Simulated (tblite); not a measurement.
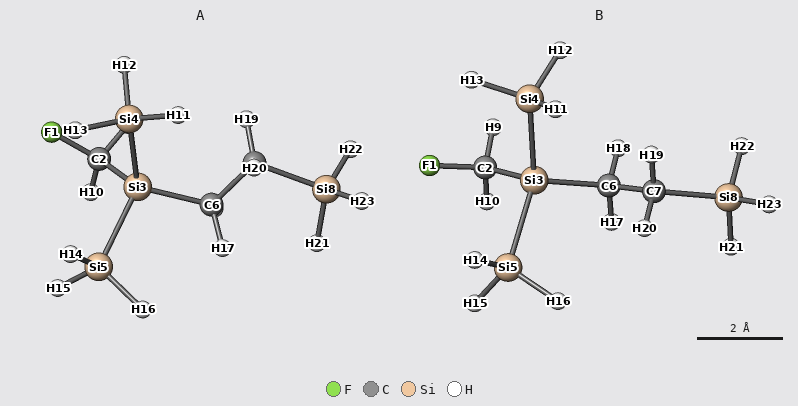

Two geometries of C$_{3}$H$_{15}$FSi$_{4}$, drawn at one scale. One is the start of a relaxation, the other its converged end. Style: ball-and-stick. Shown face on.

Theory: GFN2-xTB geometry optimisation, gas phase (tblite 0.8.0). 

Question: Which one is relaxed?

Answer: Structure B is the relaxed one. The energy falls by 85.3 kJ/mol in 278 geometry steps. The atom that moves furthest after the best rigid fit is H17 (1.54 Å). Largest moves by element: H 1.54 Å, F 0.93 Å, C 0.72 Å, Si 0.52 Å. Near-neighbour distances that change, for instance: Si3–Si4 2.235 → 2.339 Å, Si3–Si5 2.244 → 2.339 Å, Si3–C6 1.842 → 1.924 Å, C2–Si3 1.892 → 1.940 Å. Among the angles between lasting bonds that change: Si4–Si3–Si5 108.7° → 119.3°, Si3–C2–H9 104.5° → 113.6°, F1–C2–H10 114.5° → 106.1°. Groups turn about Si3–C6 by about 70°, C7–Si8 by about 50°, Si3–Si4 by about 45°. The run took 5.7 s on 1 thread of Arm Neoverse N1 (shared host).
